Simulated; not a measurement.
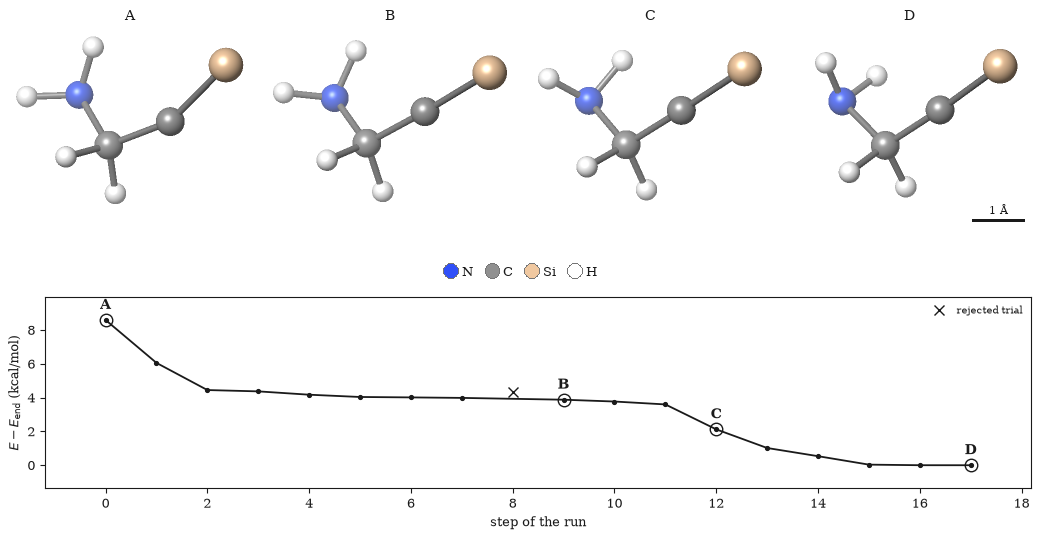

Frames of a relaxation of C2H4NSi (charge −1), marked on the history of the run. A ball-and-stick model, seen at a tilt.

The run was meant to prepare an end point of a later path (torsion) calculation, from a guessed geometry; whether the relaxed structure still is that end point isn't judged here.

Theory: RKS PBE0/def2-SVP. Set-up: no spin polarisation; force threshold 0.015 eV/Å; at most 40 steps.

Describe the path.

The atom that moves furthest after the best rigid fit is an H atom (1.04 Å). Largest moves by element: H 1.04 Å, N 0.37 Å, C 0.31 Å, Si 0.21 Å. Some distances before and after: C–N 1.533 → 1.485 Å, C–Si 1.683 → 1.651 Å, C–C 1.438 → 1.469 Å, C–H 1.134 → 1.112 Å. Bond angles that change, for instance: C–C–Si 157.5° → 176.8°, H–N–H 107.1° → 101.1°, C–N–H 110.3° → 104.4°. Among other motions, groups turn about C–N by about 85°. After 16 accepted moves (17 points after the start) the energy has fallen by 8.60 kcal/mol. The largest force component goes from 2 to 0.011 eV/Å. The line search rejected the trial step at point 8 of the run, counted from 0. From step 0 to 9: a C atom moves most (0.22 Å), energy −4.72 kcal/mol. From step 9 to 12: an H atom moves most (0.43 Å), energy −1.76 kcal/mol. From step 12 to 17: an H atom moves most (0.49 Å), energy −2.12 kcal/mol.

Limits of the set-up: the basis has no diffuse functions, which an anion needs.

Cost: the PBE0/def2-SVP relaxation behind this (8 atoms in its input) took 65 s on one thread of Intel Xeon Platinum 8259CL (Skylake/Cascade Lake). Launch command: `dft run input.yaml --threads 1 --pin off --max-ram 2048MiB --backend cpu --events-out ev --progress --plain --runs-dir out`. The host was shared, so the time is rough. The program was a development build.
